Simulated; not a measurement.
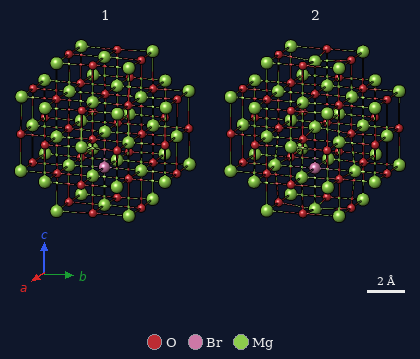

Two geometries of a defect cell of composition O31BrMg32, drawn at one scale. One is the start of a relaxation, the other its converged end. Style: ball-and-stick. Shown: the atoms within 5.8 Å of the atom that moves most (axes of the cell of the calculation (origin shifted)), slightly off an axis.

The calculation used an electronic-structure code, DFT, PBEsol, PAW, plane waves. Settings: plane-wave cutoff 420 eV; k-point mesh 1 × 1 × 1; mesh shifted by (0.25, 0.25, 0.25); collinear spin; atoms relaxed in a fixed cell; force threshold 0.03 eV/Å; at most 80 steps.

Question: Which one is relaxed?

Answer: Structure 2 is the relaxed one. Over 4 geometry steps the energy falls by 5.187 eV per cell of the calculation. Largest force component: 9 eV/Å at the start, 0.028 eV/Å at the end. The largest move is that of a Mg atom, 0.27 Å along +c. By element the largest moves are Mg 0.27 Å, O 0.06 Å, Br 0.05 Å. The cell stays as it was. Some distances before and after: Br–Mg 2.027 → 2.340 Å, Br–Mg 2.076 → 2.339 Å, Mg–O 2.139 → 1.875 Å, Mg–O 2.111 → 1.875 Å. Among the angles between lasting bonds that change: Mg–O–Mg 89.2° → 102.0°, Mg–O–Mg 90.3° → 102.0°, O–Mg–O 179.6° → 168.0°.

Limits of the set-up: the periodic images lie only 8.4 Å apart, so the values are limited by the cell's size.

Run time: the run behind this (64 atoms in its input, 3 SCF iterations) needed 65 s of wall time on 7 threads of Arm Neoverse V2. Launch command: `dft run in.yaml --threads 7 --pin off --max-ram 26600MiB --runs-dir r --events-out ev --progress --plain`. The host was shared with other jobs. The program was a development build.
